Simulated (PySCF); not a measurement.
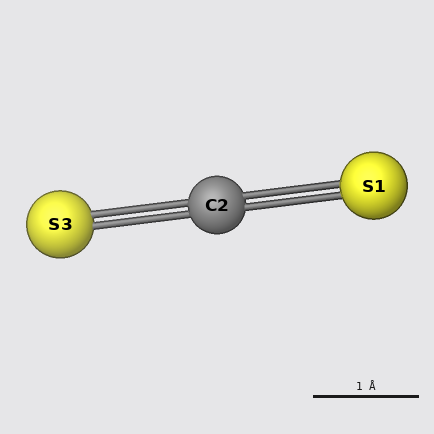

Atoms carry their numbers in the input. The computed structure is the end point of a PBE0-D3(BJ)/def2-SVP optimisation. No frequency run is at hand to confirm it as a minimum.

Give the bond lengths.

```csv
bond,length (Å),order
S1–C2,1.556,double
C2–S3,1.556,double
```

Time and hardware: the PBE0-D3(BJ)/def2-SVP geometry optimisation behind this (3 atoms in its input) needed 4.4 s on one thread of Arm Neoverse V1, with a peak memory of 0.26 GiB. The host was shared with other jobs, which can slow a run.
